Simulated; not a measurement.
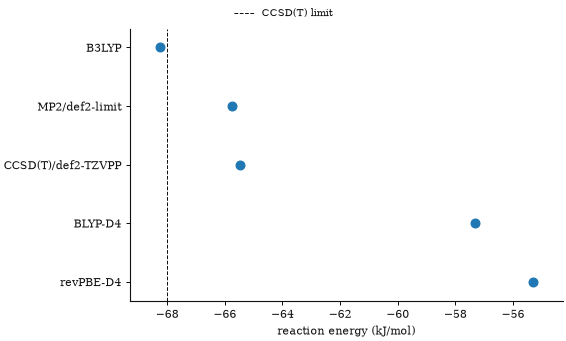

Electronic reaction energy of C₂H₆S₂Zn (C[S][Zn][S]C) + HBr (Br) → CH₃BrSZn (C[S][Zn][Br]) + CH₄S (CS) (SMILES in brackets) at several levels (functionals in def2-TZVPP unless a basis is named), isolated molecules at PBE0-D4 triple-zeta geometries, minima by their frequencies, no zero-point or thermal terms. The line is frozen-core CCSD(T) at the basis limit (MP2 extrapolated from triple and quadruple zeta, plus CCSD(T) less MP2 in a smaller set). Choice of cores on heavy atoms: Zn/Cu 3s3p. No dispersion term is added to B3LYP. The distance of CCSD(T)/def2-TZVPP to the limit includes basis error.

**Which level comes closest to the line (CCSD(T) limit), and which misses most?**

Closest B3LYP (−68.3 kJ/mol), against −68.0 kJ/mol; farthest revPBE-D4 (−55.3 kJ/mol).

**What range do the values span, the line included?**

From −68.3 kJ/mol (B3LYP) to −55.3 kJ/mol (revPBE-D4).

Caveats: no scalar relativity up to krypton; outer-core shells are correlated without core-valence functions, which makes the correlated values less sure; one conformer of each flexible molecule.
